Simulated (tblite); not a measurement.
Relaxed scan, with input and output: C4H6F2OS

System: C4H6F2OS.
Method: GFN2-xTB relaxed scan under a harmonic restraint, gas phase (tblite 0.8.0).

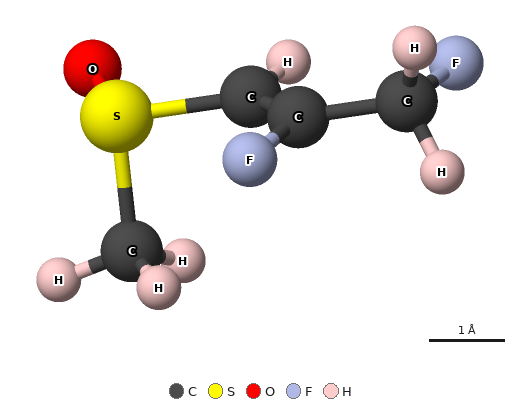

**Figure 1.** The structure (ball-and-stick view, seen at a tilt).

### Input file
```
{"job": {"xc": "GFN2-xTB", "basis": "xTB", "coordinate": [["t", [3, 0, 2, 1], 0.3333333333333333], ["t", [0, 2, 3, 1], 0.3333333333333333], ["t", [2, 3, 0, 1], 0.3333333333333333]], "kind": "drive"}, "charge": 0, "multiplicity": 1}
C     -2.255283    -0.020928    -0.502599
S     -1.501130     0.216101     1.173107
O     -1.942442     1.526015     1.633942
C      0.173912     0.494537     0.495582
C      0.978836    -0.490524     0.147486
F      0.564223    -1.778291     0.210120
C      2.384938    -0.400485    -0.371779
F      2.773500     0.900229    -0.496042
H     -2.036788     0.838903    -1.125657
H     -1.851827    -0.930798    -0.930870
H     -3.327507    -0.114007    -0.363784
H      0.499470     1.520282     0.463837
H      2.459114    -0.868085    -1.361838
H      3.080306    -0.893421     0.319370
```

The first line tells a small driver script what to run in tblite; the rest is the geometry in Å.

Run as:
```bash
OMP_NUM_THREADS=1 python <driver script> task.json out
```

### The program's output
```
point  coordinate     E/eV
  0    -51.100     -771.05457
```

### Results in brief

| quantity | value |
| --- | --- |
| outcome | converged |
| hardware | 1 CPU thread, shared host |
| peak memory | 0.18 GiB |

The tblite run behind this (14 atoms in its input) needed 0.4 s (wall time) on one thread of Intel Xeon Platinum 8488C. The machine was shared, so the time is rough.
